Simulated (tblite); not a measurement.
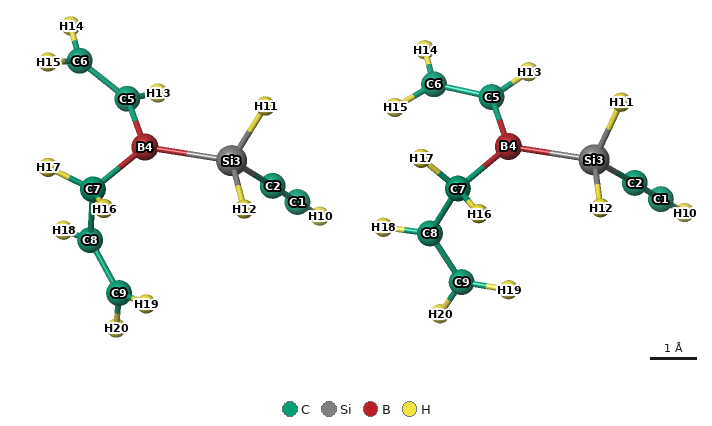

Two geometries of C7H11BSi, drawn at one scale. One is the start of a relaxation, the other its converged end. The picture is a ball-and-stick view, seen from a free direction.

All numbers below come from GFN2-xTB geometry optimisation, gas phase in tblite 0.8.0. 

> Which one is relaxed?

The left one is the relaxed one. The largest move after the best rigid fit is that of H15, 1.25 Å. By element the largest moves are H 1.25 Å, C 0.62 Å, B 0.19 Å, Si 0.15 Å. Some distances before and after: C2–Si3 1.805 → 1.859 Å, B4–C5 1.584 → 1.547 Å, Si3–B4 1.938 → 1.969 Å, C8–C9 1.344 → 1.322 Å. Bond angles that change, for instance: B4–C7–C8 111.3° → 101.5°, B4–Si3–H11 109.3° → 115.6°, B4–Si3–H12 110.2° → 116.3°. Among other motions, groups turn about B4–C5 by about 40°, C7–C8 by about 25°. The energy falls by 6.02 kcal/mol in 186 geometry steps.

Cost: the GFN2-xTB geometry optimisation behind this (20 atoms in its input) needed 1 s of wall time on one thread of AMD EPYC 9B45, with a peak memory of 0.18 GiB. The host was shared, so the time is rough.
